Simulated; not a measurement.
Geometry relaxation of SiH (charge +1)

SiH, charge +1, computed with PBE/def2-SVP, UKS.

The geometry was optimised with PBE/def2-SVP. Figures and captions count atoms from 1; the log counts them from 0 in places.

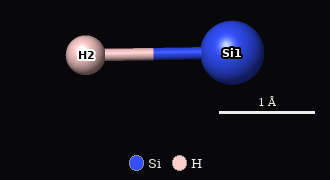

**Figure 1.** The input geometry (ball-and-stick view, seen on its broad side; atoms are numbered from 1 in the order of the input).

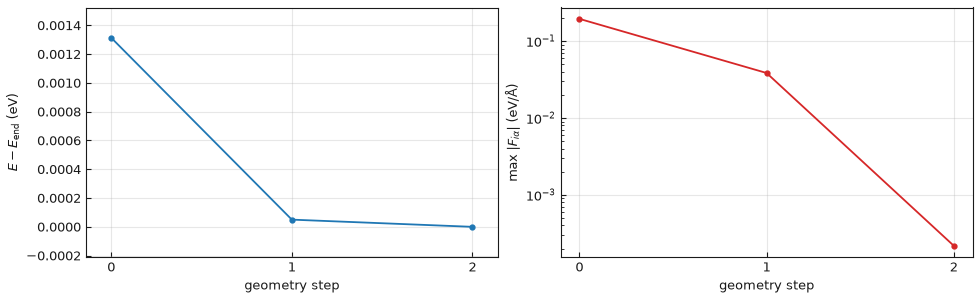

**Figure 2.** Progress of the relaxation, step by step (the first geometry is step 0 here and step 1 in the log). The largest moves after the best rigid fit, 0.007 Å, are those of Si1 and H2. Largest moves by element: H 0.007 Å, Si 0.007 Å. Among the contacts that change: Si1–H2 1.556 → 1.542 Å. Over 2 geometry steps the energy falls by 0.001 eV. The largest force component goes from 0.19 to 0.00022 eV/Å. (Atoms are counted from 1 in the order of the input.)

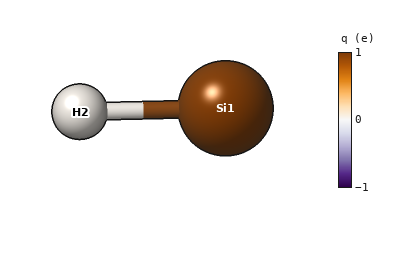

**Figure 3.** Mulliken charges, as the colour of each atom (ball-and-stick view, seen at a tilt; atoms are numbered from 1 in the order of the input). By element: Si +0.96 and H +0.04 e.

The input and output of the run follow.

Input
```yaml
crystal:
  periodic: [false, false, false]
  atoms:
    - symbol: Si
      position_ang: [0.000000, 0.000000, -0.019487]
    - symbol: H
      position_ang: [-0.000000, -0.000000, 1.536047]
basis:
  gaussian: {orbitals: def2-SVP}
total_charge: 1
magnetization: {spin_polarized: true}
hamiltonian: {xc: pbe}
relax: {}
```

Command:
```bash
dft run in.yaml --threads 1 --pin off --max-ram 3480MiB --events-out events.jsonl --progress --plain --runs-dir runs
```

What the program printed
```
The last accepted step is kept in runs//last_step.txt (removed where the run ends without a failure and the disk answers)
Functional definition: PBE
  name "PBE"
  parameter kappa = 0.804
  parameter beta = 0.06672455060314922
  exchange = pbe_x(kappa = kappa, mu = beta*pi^2/3)
  correlation = pbe_c(beta = beta)
254 factors; their error is unknown
mean field evaluation 1: about -7875.3878 eV, gradient 8.9e0 eV
mean field evaluation 2: about -7875.6544 eV, gradient 6.4e0 eV
mean field evaluation 4: about -7876.1168 eV, gradient 7.3e-2 eV
mean field evaluation 8: about -7876.0863 eV, gradient 1.6e-3 eV
mean field -7876.08631066 eV, -289.4408333138 hartree, gradient 4.4e-6 eV, S^2 0.000000; 1 other end points of the search recorded, 0 dependent functions left out
the calculation of the forces begins
reference -7876.08633397 eV, -289.4408341703 hartree; 7, 7 occupied and 16, 16 virtual orbitals, 254 factors
relax step   1: F+E_penalty+E_count = -7876.08631066 eV  Δ(F+E_penalty+E_count) = +0.000e0 eV  max|allowed force component| = 1.950e-1 eV/Å  Δτ_max = 0.0000 Å  (29 SCF iters, accepted)
these checks for a lower state are left out or cut short: starts, cluster_reference, orbital_swaps, neighbouring_geometries, increment
254 factors; their error is unknown
mean field evaluation 16: about -7876.1178 eV, gradient 2.3e-1 eV
mean field -7876.08757521 eV, -289.4408797849 hartree, gradient 1.9e-5 eV, S^2 0.000000; 0 other end points of the search recorded, 0 dependent functions left out
the calculation of the forces begins
reference -7876.08759850 eV, -289.4408806410 hartree; 7, 7 occupied and 16, 16 virtual orbitals, 254 factors
relax step   2: F+E_penalty+E_count = -7876.08757521 eV  Δ(F+E_penalty+E_count) = -1.265e-3 eV  max|allowed force component| = 3.851e-2 eV/Å  Δτ_max = 0.0054 Å  (25 SCF iters, accepted)
these checks for a lower state are left out or cut short: starts, cluster_reference, orbital_swaps, neighbouring_geometries, increment
254 factors; their error is unknown
mean field -7876.08762489 eV, -289.4408816107 hartree, gradient 1.1e-5 eV, S^2 0.000000; 0 other end points of the search recorded, 0 dependent functions left out
the calculation of the forces begins
reference -7876.08764818 eV, -289.4408824666 hartree; 7, 7 occupied and 16, 16 virtual orbitals, 254 factors
relax step   3: F+E_penalty+E_count = -7876.08762489 eV  Δ(F+E_penalty+E_count) = -4.968e-5 eV  max|allowed force component| = 2.176e-4 eV/Å  Δτ_max = 0.0013 Å  (20 SCF iters, accepted)
254 factors; their error is unknown
mean field evaluation 32: about -7876.1181 eV, gradient 4.1e-2 eV
mean field -7876.08762489 eV, -289.4408816107 hartree, gradient 1.1e-5 eV, S^2 0.000000; 2 other end points of the search recorded, 0 dependent functions left out
the calculation of the forces begins
reference -7876.08764818 eV, -289.4408824666 hartree; 7, 7 occupied and 16, 16 virtual orbitals, 254 factors
Total energy: -7876.08764818 eV, -289.4408824666 hartree
Atom 0 at    -0.000000    -0.000000    -0.012805 Å, force    -0.000000     0.000000    -0.000218 eV/Å
Atom 1 at     0.000000     0.000000     1.529365 Å, force     0.000000    -0.000000     0.000218 eV/Å
Dipole moment:    -0.000000     0.000000     0.055207 e Å
```

Trajectory as extended XYZ (Å, eV, eV/Å), 3 frames, from step=1 to step=3
```
2
Properties=species:S:1:pos:R:3:forces:R:3 step=1 energy=-7876.08631
Si    0.0000    0.0000   -0.0195    0.0000   0.0000   0.1950
H     0.0000    0.0000    1.5360    0.0000   0.0000  -0.1950
2
Properties=species:S:1:pos:R:3:forces:R:3 step=2 energy=-7876.08757
Si    0.0000    0.0000   -0.0141    0.0000   0.0000   0.0385
H     0.0000    0.0000    1.5307    0.0000   0.0000  -0.0385
2
Properties=species:S:1:pos:R:3:forces:R:3 step=3 energy=-7876.08763
Si    0.0000    0.0000   -0.0128    0.0000   0.0000  -0.0002
H     0.0000    0.0000    1.5294    0.0000   0.0000   0.0002
```

Results in brief

```tsv
quantity	value
outcome	converged
total energy	−289.440882 hartree
basis functions	23
largest force	0.000 eV/Å
SCF solution under orbital rotations	stable
hardware	1 thread of Arm Neoverse V1, 24 GiB of memory available, shared host
wall time	1.4 s
peak memory	0.082 GiB
```
